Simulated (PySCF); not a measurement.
```yaml
atoms:
  - { symbol: Si, position_ang: [1.1490, -1.0580, 0.4457] }
  - { symbol: C, position_ang: [-0.6397, -0.9778, -0.2123] }
  - { symbol: Si, position_ang: [-1.4694, 0.6490, 0.2501] }
  - { symbol: N, position_ang: [2.2510, 0.1428, -0.1481] }
  - { symbol: H, position_ang: [-1.1987, -1.8185, 0.2308] }
  - { symbol: H, position_ang: [-0.6308, -1.1221, -1.3063] }
  - { symbol: H, position_ang: [-1.6272, 0.7320, 1.7343] }
  - { symbol: H, position_ang: [-0.6366, 1.8028, -0.2076] }
  - { symbol: H, position_ang: [-2.8249, 0.7747, -0.3798] }
  - { symbol: H, position_ang: [2.5316, 0.9312, 0.4263] }
  - { symbol: H, position_ang: [2.9726, -0.0937, -0.8216] }
```

Geometry: PBE0-D3(BJ)/def2-SVP.

Computed with UKS B3LYP, IGLO-III on C N Si, pcH-1 on H, non-relativistic, mean-field spin-orbit, GIAO (PySCF 2.14.0, density-fitted response routines).

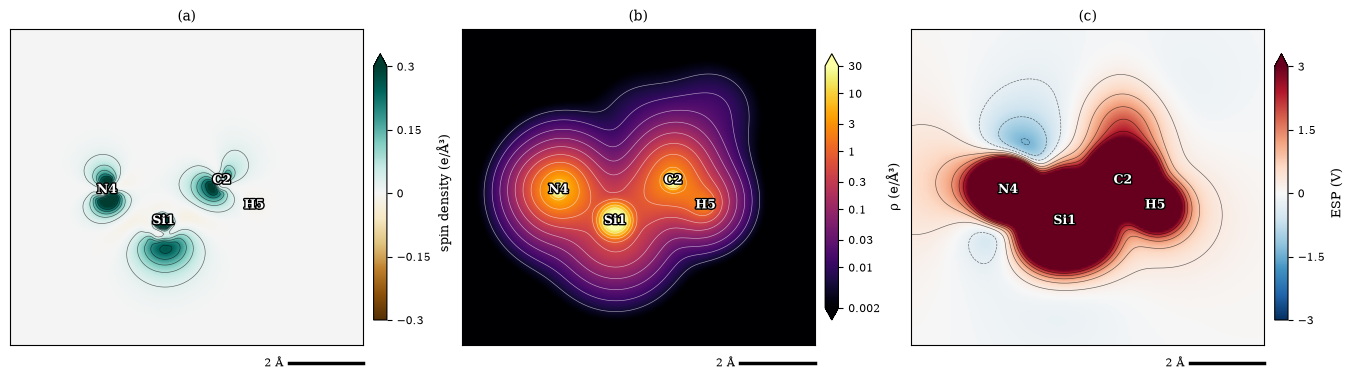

CH₇NSi₂ (SMILES N[Si]C[SiH3]) (triplet). (a) spin density; (b) total electron density; (c) molecular electrostatic potential on the plane of atoms C2, Si1 and N4.

> What do the fields say about this system?

- The section cuts through Si, C, N and H sites.
- Si–N (1.73 Å): ρ is about 1 e/Å³ halfway.
- C–Si (1.91 Å): the density is about 0.85 e/Å³ at the midpoint.
- C–H (1.10 Å): ρ is about 1.9 e/Å³ halfway.
- The unpaired spin (2 electrons) lies mostly on Si1 (about 1.4), N4 (about 0.2) and C2 (about 0.2), in electrons by Hirshfeld's partition.
- Outside the dense part of the molecule the potential is most negative (−1.4 V) near N4.

Timing: the PySCF run behind this (11 atoms in its input) took 46 s of wall time on one thread of Arm Neoverse V1, with a peak memory of 0.77 GiB. The host was shared with other jobs.
